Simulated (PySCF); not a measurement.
Coordinates of Si₂H₆SO, SMILES O[SiH2]S[SiH3] (Å):

```xyz
10

O      2.7528    -0.5871    -0.0609
Si     1.1011    -0.7124    -0.0593
S      0.3117     1.1453     0.6989
Si    -1.7919     0.7320     0.5467
H      3.1360     0.2598     0.1836
H      0.5876    -0.9473    -1.4395
H      0.6786    -1.8431     0.8146
H     -2.1785     0.4442    -0.8666
H     -2.4827     1.9589     1.0304
H     -2.1699    -0.4380     1.3940
```

Simulated rotational absorption lines between 18 and 26 GHz at 10 K: rigid rotor with the equilibrium constants and dipole of one optimised conformer (PBE0-D3(BJ)/def2-SVP, PySCF), commonest isotopes; no centrifugal distortion, hyperfine structure, internal rotation or nuclear-spin weights; lines within 1 MHz of each other are summed.

What are the rotational constants, and what kind of rotor is it?

Answer. Rotational constants A, B, C = 9.136, 1.614, 1.417 GHz; Ray's κ = −0.95, a near-prolate asymmetric top.

Which dipole components drive the lines?

Answer.
|μa|, |μb|, |μc| = 0.66, 0.09, 0.13 D; a-type lines carry 97 % of the intensity in this range.

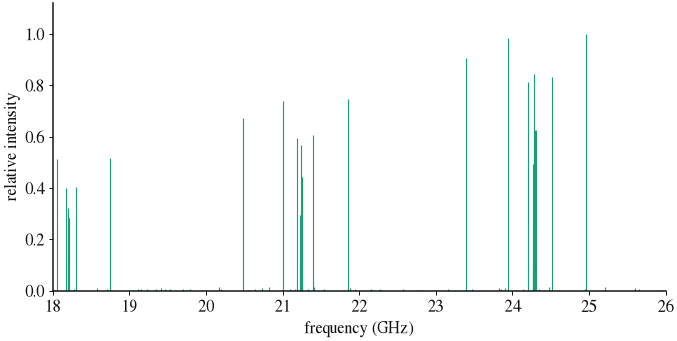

Note: coarse grid, loose stop and no frequency check, small forces are noise and the end may be a saddle.

The PBE0-D3(BJ)/def2-SVP geometry optimisation behind this (10 atoms in its input) took 15 s of wall time on one thread of Arm Neoverse V2, with a peak memory of 0.41 GiB. The host was shared with other jobs.
